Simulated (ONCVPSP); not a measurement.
**Pseudopotential generation for Se: ONCV, PBE**

Aim: build the potential from the settings below, then test how well it stands in for the atom: other configurations, scattering, ghost states and the plane-wave cutoff that it needs.

The numbers are computed with ONCVPSP 4.0.1 (PBE, scalar-relativistic, spin-unpolarised reference atom).

## Step 1: The design

Typed settings, in words:

```
element                 : selenium (Se, Z = 34)
type                    : optimised norm-conserving Vanderbilt (ONCV)
frozen core             : [Ar]
valence charge          : 16
reference configuration : 3d10 4s2 4p4
partial waves           : 4s: rc 1.55 bohr, ncon 4, nbas 9, qcut 4.4 1/bohr, 2 projectors, debl 1.3 Ha; 4p: rc 1.50 bohr, ncon 5, nbas 8, qcut 5.6 1/bohr, 3 projectors, debl 3.8 Ha; 3d: rc 1.10 bohr, ncon 3, nbas 7, qcut 13.5 1/bohr, 2 projectors, debl 2.6 Ha; f scattering state at 0.09 Ha: rc 1.30 bohr, ncon 5, nbas 9, qcut 8.5 1/bohr, 1 projector
local potential         : polynomial inside 1.05 bohr (lpopt 5, dvloc0 0 Ha)
core correction         : not asked for
```

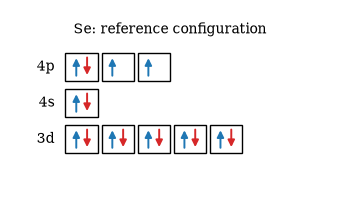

The outer shells as boxes. The arrows follow Hund's rule for the drawing; the calculation itself is spin-unpolarised.

An earlier all-electron run gives the scale for the radii.

All-electron outer shells of the reference configuration (PBE, scalar-relativistic, ld1.x):

| shell | level (eV) | outermost node (bohr) | outermost maximum (bohr) |
| --- | --- | --- | --- |
| 3s | -213.51 | 0.24 | 0.50 |
| 3p | -152.98 | 0.21 | 0.50 |
| 3d | -53.12 | – | 0.45 |
| 4s | -17.29 | 0.70 | 1.51 |
| 4p | -6.51 | 0.74 | 1.82 |

## Step 2: Generating the potential

File Se.dat:

```
# ATOM AND REFERENCE CONFIGURATION
# atsym  z   nc   nv     iexc    psfile
  Se 34.00    5    3        4      upf
#
#   n    l    f
    1    0    2.00
    2    0    2.00
    2    1    6.00
    3    0    2.00
    3    1    6.00
    3    2   10.00
    4    0    2.00
    4    1    4.00
#
# PSEUDOPOTENTIAL AND OPTIMIZATION
# lmax
    3
#
#   l,   rc,      ep,       ncon, nbas, qcut
    0    1.55    0.00    4    9    4.40
    1    1.50    0.00    5    8    5.60
    2    1.10    0.00    3    7   13.50
    3    1.30    0.09    5    9    8.50
#
# LOCAL POTENTIAL
# lloc, lpopt,  rc(5),   dvloc0
    4    5    1.05    0.00
#
# VANDERBILT-KLEINMAN-BYLANDER PROJECTORs
# l, nproj, debl
    0    2    1.30
    1    3    3.80
    2    2    2.60
    3    1    3.90
#
# MODEL CORE CHARGE
# icmod, fcfact, rcfact
    0    0.00    0.00
#
# LOG DERIVATIVE ANALYSIS
# epsh1, epsh2, depsh
   -3.00    5.00    0.02
#
# OUTPUT GRID
# rlmax, drl
    6.00    0.01
#
# TEST CONFIGURATIONS
# ncnf
    4
# nvcnf
#   n    l    f
    3
    3    2   10.00
    4    0    2.00
    4    1    3.00
#
    3
    3    2   10.00
    4    0    2.00
    4    1    2.00
#
    3
    3    2   10.00
    4    0    2.00
    4    1    1.00
#
    3
    3    2   10.00
    4    0    2.00
    4    1    3.50
#
```

Command:

```sh
$ oncvpsp.x < Se.dat > Se.out
```

The output, Se.out (without the consistency checks and plot data):

```text
ONCVPSP  (Optimized Norm-Conservinng Vanderbilt PSeudopotential)
scalar-relativistic version 4.0.1

#   n    l    f        energy (Ha)
    1    0    2.00    -4.5955541E+02
    2    0    2.00    -5.9063462E+01
    2    1    6.00    -5.1949331E+01
    3    0    2.00    -7.8464607E+00
    3    1    6.00    -5.6219110E+00
    3    2   10.00    -1.9523039E+00
    4    0    2.00    -6.3530042E-01
    4    1    4.00    -2.3929200E-01

Reference configufation results
  iterations    24
  all-electron total energy (Ha)   -2.42996348D+03

Begin loop to  construct optimized pseudo wave functions
and semi-local pseudopoentials for all angular momenta

   Wellstate for l =  0  n =  5
     eigenvalue =   0.6647
     asymptotic potential =   1.1647
     half-point radius =  3.4483

Calculating optimized projector #   1

 for l=   0

    Fraction of norm inside rc  0.396448
    Optimizing pswf for qcut=   4.39 a_B^-1,  ecut=   9.63 Ha
    Residual kinetic energy error=  2.17D-03 Ha

    Energy error per electron        Cutoff
         Ha          eV             Ha
         0.01000     0.27211        7.42
         0.00100     0.02721       15.23
         0.00010     0.00272       82.16
         0.00001     0.00027      100.33

Calculating optimized projector #   2

 for l=   0

    Fraction of norm inside rc  0.147122
    Optimizing pswf for qcut=   4.39 a_B^-1,  ecut=   9.63 Ha
    Residual kinetic energy error=  2.36D-03 Ha

    Energy error per electron        Cutoff
         Ha          eV             Ha
         0.01000     0.27211        7.59
         0.00100     0.02721       12.05
         0.00010     0.00272       60.38
         0.00001     0.00027      126.79

   Wellstate for l =  1  n =  6
     eigenvalue =   3.5607
     asymptotic potential =   4.0607
     half-point radius =  3.0329

   Wellstate for l =  1  n =  7
     eigenvalue =   7.3607
     asymptotic potential =   7.8607
     half-point radius =  2.8318

Calculating optimized projector #   1

 for l=   1

    Fraction of norm inside rc  0.188764
    Optimizing pswf for qcut=   5.61 a_B^-1,  ecut=  15.73 Ha
    Residual kinetic energy error=  1.37D-03 Ha

    Energy error per electron        Cutoff
         Ha          eV             Ha
         0.01000     0.27211        3.02
         0.00100     0.02721       28.69
         0.00010     0.00272       79.18
         0.00001     0.00027       91.54

Calculating optimized projector #   2

 for l=   1

    Fraction of norm inside rc  0.104022
    Optimizing pswf for qcut=   5.61 a_B^-1,  ecut=  15.73 Ha
    Residual kinetic energy error=  5.68D-02 Ha

    Energy error per electron        Cutoff
         Ha          eV             Ha
         0.01000     0.27211       75.00
         0.00100     0.02721      108.78
         0.00010     0.00272      122.19
         0.00001     0.00027      135.31

Calculating optimized projector #   3

 for l=   1

    Fraction of norm inside rc  0.072989
    Optimizing pswf for qcut=   5.61 a_B^-1,  ecut=  15.73 Ha
    Residual kinetic energy error=  3.48D-02 Ha

    Energy error per electron        Cutoff
         Ha          eV             Ha
         0.01000     0.27211       49.09
         0.00100     0.02721      138.04
         0.00010     0.00272      155.75
         0.00001     0.00027      170.73

   Wellstate for l =  2  n =  4
     eigenvalue =   0.6477
     asymptotic potential =   1.1477
     half-point radius =  2.8717

Calculating optimized projector #   1

 for l=   2

    Fraction of norm inside rc  0.919538
    Optimizing pswf for qcut=  13.52 a_B^-1,  ecut=  91.34 Ha
    Residual kinetic energy error=  2.33D-05 Ha

    Energy error per electron        Cutoff
         Ha          eV             Ha
         0.01000     0.27211       68.19
         0.00100     0.02721       78.02
         0.00010     0.00272       86.24
         0.00001     0.00027      167.91

Calculating optimized projector #   2

 for l=   2

    Fraction of norm inside rc  0.051513
    Optimizing pswf for qcut=  13.52 a_B^-1,  ecut=  91.34 Ha
    Residual kinetic energy error=  1.52D-05 Ha

    Energy error per electron        Cutoff
         Ha          eV             Ha
         0.01000     0.27211       61.21
         0.00100     0.02721       74.22
         0.00010     0.00272       84.12
         0.00001     0.00027       96.97

   Wellstate for l =  3  n =  4
     eigenvalue =   0.0900
     asymptotic potential =   0.5900
     half-point radius = 30.8369

Calculating optimized projector #   1

 for l=   3

    Fraction of norm inside rc  0.000001
    Optimizing pswf for qcut=   8.50 a_B^-1,  ecut=  36.16 Ha
    Residual kinetic energy error=  2.13D-09 Ha

    Energy error per electron        Cutoff
         Ha          eV             Ha
         0.01000     0.27211        0.09
         0.00100     0.02721        0.27
         0.00010     0.00272        0.57
         0.00001     0.00027        1.84

Construct Vanderbilt / Kleinmman-Bylander projectors

B matrix Hermiticity error, ll=   0
   1   2    1.0088E-04

  Orthonormal projector coefficients  1.0481E+01  1.6123E+00

B matrix Hermiticity error, ll=   1
   1   2   -2.4086E-04
   1   3    3.9734E-04
   2   3    2.5116E-04

  Orthonormal projector coefficients -5.3678E+01  1.1765E+01  2.3096E+00

B matrix Hermiticity error, ll=   2
   1   2    3.9648E-04

  Orthonormal projector coefficients -1.7470E+01 -5.4303E+00

Pseudoatom total energy -124.476914

Diagnostic tests using Vanderbilt-Kleinman-Bylander pseudopotentials
  1 or more projectors used as specified by nproj input data

   l    rcore       rmatch      e in        delta e   norm test  slope test

   0   1.5559148   1.6031557  -0.6353004  -0.0000052   1.0000441   1.0000810
   0   1.5559148   1.6031557   0.6646996  -0.0000010   1.0002774   1.0002774

   1   1.5010595   1.5466349  -0.2392920   0.0000031   1.0000438   1.0000304
   1   1.5010595   1.5466349   3.5607080   0.0000030   1.0003412   1.0003412
   1   1.5010595   1.5466349   7.3607080   0.0002394   1.0003794   1.0003794

   2   1.1063713   1.1399631  -1.9523039  -0.0000585   1.0002273   1.0002425
   2   1.1063713   1.1399631   0.6476961  -0.0000290   1.0004217   1.0004217

   3   1.3003084   1.3397886   0.0900000   0.0000558   1.0000032   1.0000032

 Testing for bound ghosts
   n   l    E NL Schr. Eq   E Basis Diag.   E Cutoff

   1   0       -0.635306       -0.631151    143.39

       1                       -4.506186    174.29  WARNING - GHOST(-)
   2   1       -0.239289       -0.209411    174.29

   3   2       -1.952362       -1.952183    211.85

 Testing for highly-localized positive-energy ghosts
       l    <radius>/rc     E Basis Diag.   E Cutoff

       0        0.229320        1.312032    143.39  WARNING - GHOST(+)

       1        0.626076       28.190509    174.29  WARNING - GHOST(+)

       1        0.783142       66.201985    174.29  WARNING - GHOST(+)

Test configuration 0

   n   l     f        eae           eps        diff
   1   0  2.0000 -459.55540933
   2   0  2.0000  -59.06346228
   2   1  6.0000  -51.94933099
   3   0  2.0000   -7.84646070
   3   1  6.0000   -5.62191104
   3   2 10.0000   -1.95230395   -1.95236243   -5.85D-05
   4   0  2.0000   -0.63530042   -0.63530566   -5.24D-06
   4   1  4.0000   -0.23929200   -0.23928890    3.10D-06

    Total energies and differences
      AE_ref= -2.42996348D+03  AE_tst= -2.42996348D+03  dif=  0.00D+00
      PS_ref= -1.24476914D+02  PS_tst= -1.24476914D+02  dif= -2.96D-12
      PSP excitation error=  2.96D-12

Test configuration 1

   n   l     f        eae           eps        diff
   1   0  2.0000 -459.94626711
   2   0  2.0000  -59.45124352
   2   1  6.0000  -52.33751397
   3   0  2.0000   -8.23244357
   3   1  6.0000   -6.00783338
   3   2 10.0000   -2.33760164   -2.33567339    1.93D-03
   4   0  2.0000   -0.98705246   -0.98705775   -5.29D-06
   4   1  3.0000   -0.56618812   -0.56621410   -2.60D-05

    Total energies and differences
      AE_ref= -2.42996348D+03  AE_tst= -2.42956493D+03  dif=  3.99D-01
      PS_ref= -1.24476914D+02  PS_tst= -1.24078290D+02  dif=  3.99D-01
      PSP excitation error= -7.43D-05

Test configuration 2

   n   l     f        eae           eps        diff
   1   0  2.0000 -460.40626776
   2   0  2.0000  -59.90500246
   2   1  6.0000  -52.79205652
   3   0  2.0000   -8.68249154
   3   1  6.0000   -6.45771085
   3   2 10.0000   -2.78616712   -2.78083272    5.33D-03
   4   0  2.0000   -1.38307407   -1.38298710    8.70D-05
   4   1  2.0000   -0.93578866   -0.93577370    1.50D-05

    Total energies and differences
      AE_ref= -2.42996348D+03  AE_tst= -2.42881713D+03  dif=  1.15D+00
      PS_ref= -1.24476914D+02  PS_tst= -1.23330360D+02  dif=  1.15D+00
      PSP excitation error= -2.11D-04

Test configuration 3

   n   l     f        eae           eps        diff
   1   0  2.0000 -460.92534538
   2   0  2.0000  -60.41417354
   2   1  6.0000  -53.30244946
   3   0  2.0000   -9.18567668
   3   1  6.0000   -6.96057891
   3   2 10.0000   -3.28692252   -3.27661635    1.03D-02
   4   0  2.0000   -1.81255605   -1.81199544    5.61D-04
   4   1  1.0000   -1.33821102   -1.33779122    4.20D-04

    Total energies and differences
      AE_ref= -2.42996348D+03  AE_tst= -2.42768273D+03  dif=  2.28D+00
      PS_ref= -1.24476914D+02  PS_tst= -1.22195945D+02  dif=  2.28D+00
      PSP excitation error= -2.23D-04

Test configuration 4

   n   l     f        eae           eps        diff
   1   0  2.0000 -459.74127619
   2   0  2.0000  -59.24815080
   2   1  6.0000  -52.13417662
   3   0  2.0000   -8.03046385
   3   1  6.0000   -5.80589545
   3   2 10.0000   -2.13605401   -2.13528849    7.66D-04
   4   0  2.0000   -0.80469483   -0.80470266   -7.84D-06
   4   1  3.5000   -0.39655699   -0.39656837   -1.14D-05

    Total energies and differences
      AE_ref= -2.42996348D+03  AE_tst= -2.42980510D+03  dif=  1.58D-01
      PS_ref= -1.24476914D+02  PS_tst= -1.24318513D+02  dif=  1.58D-01
      PSP excitation error= -2.68D-05
```

It took 5.9 s on 1 thread of Intel Xeon Platinum 8488C, shared host.

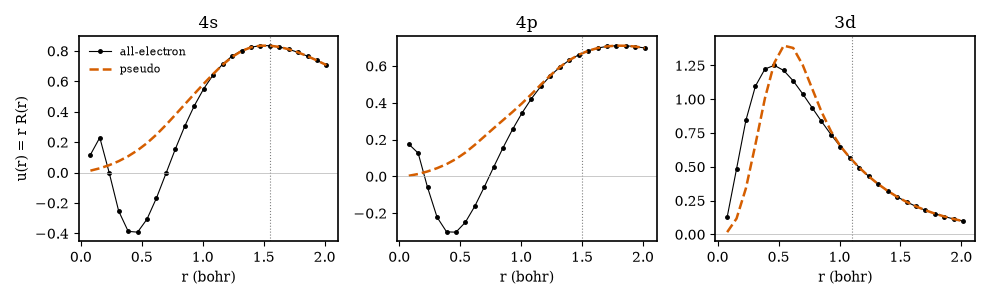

All-electron and pseudo partial waves (4s, 4p, 3d), with the matching radii dotted. The curves join 26 sampled radii, too few to resolve the innermost nodes.

## Step 3: The configuration tests of the same run

Excitation and ionisation energies from 3d10 4s2 4p4, with the error of the potential.

| valence configuration | charge | ΔE all-electron (eV) | error AE − PS (meV) |
| --- | --- | --- | --- |
| 3d10 4s2 4p3 | +1 | 10.845 | -2.0 |
| 3d10 4s2 4p2 | +2 | 31.194 | -5.7 |
| 3d10 4s2 4p1 | +3 | 62.062 | -6.1 |
| 3d10 4s2 4p3.5 | +0.5 | 4.310 | -0.7 |

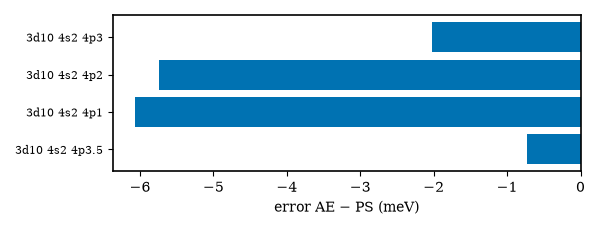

Error of the potential in each test configuration.

## Step 4: Scattering by logarithmic derivatives

Taken from the files of the generation run. The phase is arctan(r·R′/R) of the radial function R, unwrapped, with energies in Ha. A pole is an energy at which the radial function vanishes at the test radius. The pseudo phase is shifted by a multiple of π to meet the all-electron one at the reference energy. Levels narrower than the energy grid can be missing from the poles. The last column is the largest difference on the grid between −0.5 and +0.5 Ha.

```tsv
channel	radius (bohr)	reference (Ha)	poles AE	poles PS	window around the reference with phases within 0.05 rad (Ha)	largest difference near zero (rad)
s	1.57	-0.64	2.37	1.30, 2.38	below 1.3	0.000
p	1.52	-0.24	3.89	3.89	the whole range	0.000
d	1.12	-1.95	-1.25	-1.25	the whole range	0.000
f	1.32	0.09	none	none	the whole range	0.000
```

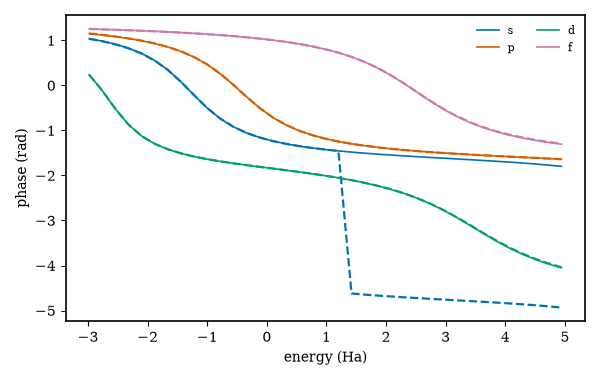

All-electron (solid) and pseudo (dashed) phases against energy.

## Step 5: Convergence and ghost test

From the same output: the cutoffs (Ha) at which the residual kinetic energy of the hardest occupied pseudo-wave falls to 1 and 0.1 mHa per electron are 78 Ha and 86 Ha.

The program's own ghost test: GHOST(-) flagged for p at -122.6 eV; GHOST(+) flagged for s at 35.7 eV, p at 767.1 eV, p at 1801.4 eV.

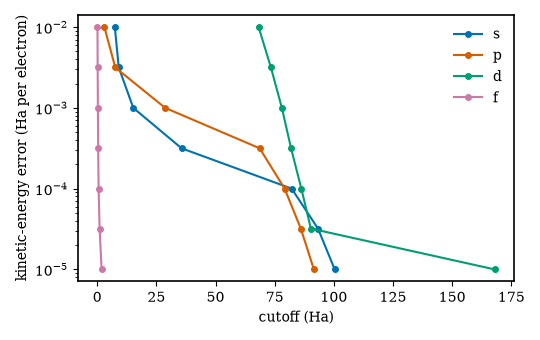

Convergence profile of the first projector's wave in each channel.

## Step 6: Summary of results

| quantity | value |
| --- | --- |
| cutoffs for 1 and 0.1 mHa per electron, occupied waves | 78 Ha and 86 Ha |
| bound ghosts | p at -122.62 eV |
| GHOST(+) flags | s at 36 eV, p at 767 eV, p at 1801 eV |
| largest test error (AE − PS) | -6.1 meV, for 3d10 4s2 4p1 |
| largest phase difference near zero energy, channels read | 0.000 rad |

In words: It has a bound ghost (p), a state that the atom doesn't have, and that rules the file out. The worst unpolarised test, 3d10 4s2 4p1, is off by 6.1 meV on 62.1 eV; by total energies transferability rates as good. Atomic tests can pass in spite of a ghost, since they solve only for the levels asked. The potential is very hard: the looser tolerance needs 78 Ha. At the looser tolerance the 3d wave is the slowest; 4p needs 29 Ha. Near zero energy the phases of the channels with partial waves agree within 0.001 rad. The program also flags highly localised states, GHOST(+) (s, p).
